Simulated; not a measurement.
**C2HBCl (doublet): density, localisation and related maps**

The calculation's input:

```
crystal:
  periodic: [false, false, false]
  atoms:
    - {symbol: Cl, position_ang: [-0.072462, -1.266166, 1.682308]}
    - {symbol: C, position_ang: [-0.373568, -0.332193, 0.315858]}
    - {symbol: B, position_ang: [-1.144010, 0.272871, -0.773070]}
    - {symbol: C, position_ang: [0.294980, 0.473223, -0.533916]}
    - {symbol: H, position_ang: [1.295059, 0.852265, -0.691180]}
basis:
  gaussian: {orbitals: def2-TZVPP}
magnetization: {spin_polarized: true, initial_magnetization: 1}
hamiltonian: {xc: pbe0, dispersion: d4}
output: {orbitals: {seedname: orbitals}}
```

Command:

```sh
dft run in.yaml --threads 2 --pin off --events-out ev --progress --plain --max-ram 4352MiB
```

Geometry: PBE0-D4/def2-TZVP.

These are results of UKS PBE0-D4/def2-TZVPP, not measurements.

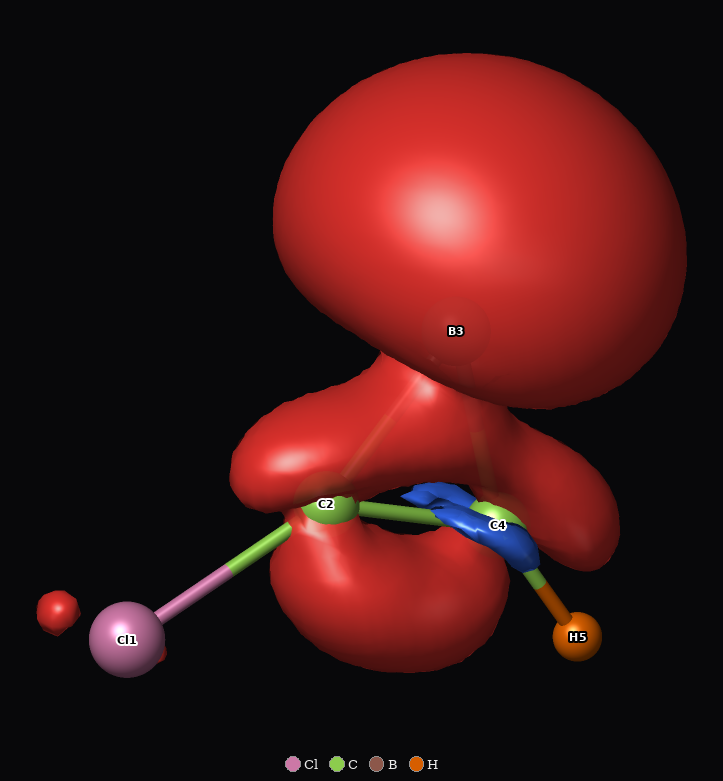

Figure 1. Isosurfaces of the spin density (α minus β) at +0.015 (red) and −0.015 e/Å³ (blue), seen at a tilt.

Q: Where is the unpaired spin?

A: The unpaired spin (1 electron) lies mostly on B3 (about 0.9) and C2 (about 0.1), in electrons by Hirshfeld's partition.

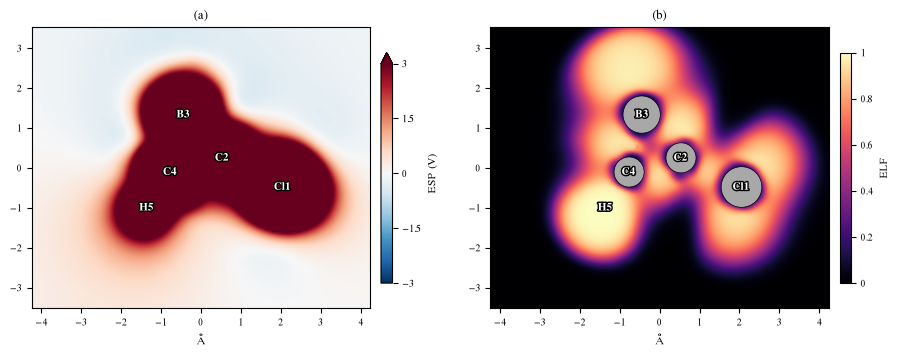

Figure 2. (a) electrostatic potential; (b) ELF on the molecular plane. Grey discs cover the atomic cores in the ELF map.

Q: Read the bonding off the picture.

A: The section cuts through Cl, C, B and H sites. C–C (1.35 Å): the ELF peaks at about 0.85 between the atoms; localised, covalent bonding. C–B (1.46 Å): the ELF peaks at about 0.80 between the atoms (a covalent bond). C–Cl (1.68 Å): the ELF peaks at about 0.90 between the atoms (localised, covalent bonding). C–H (1.08 Å): the ELF climbs to about 1 towards the hydrogen, as it does in any bond to H; an ordinary covalent bond to hydrogen. The ELF also peaks beside Cl1 and B3, away from the bonds: non-bonding electrons, paired or unpaired. Outside the dense part of the molecule the potential is most negative (−0.4 V) near C2.

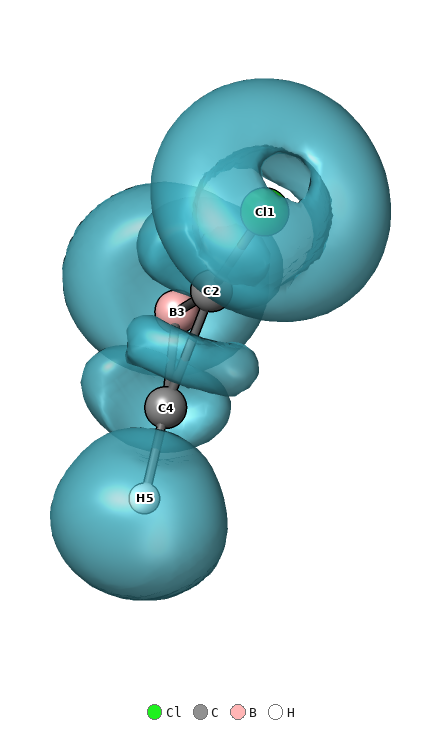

Figure 3. Isosurface of the ELF at 0.8 (cyan), seen at an oblique angle. Only the valence region is drawn (cores and ρ < 0.01 e/Å³ removed).

Q: Where are the electrons localised?

A: The surface consists of two regions between bonded B–C atoms (shared pairs), one region between bonded C–C atoms (shared pairs), one region between bonded C–Cl atoms (shared pairs), one region around a hydrogen nucleus, one ring or bowl of non-bonding electrons around Cl and one lobe on B, pointing away from the bonds (non-bonding electrons).

The PBE0-D4/def2-TZVPP run behind this (5 atoms in its input) took 3.7 s on 2 threads of Arm Neoverse V1. The host was shared, and the program was a development build.
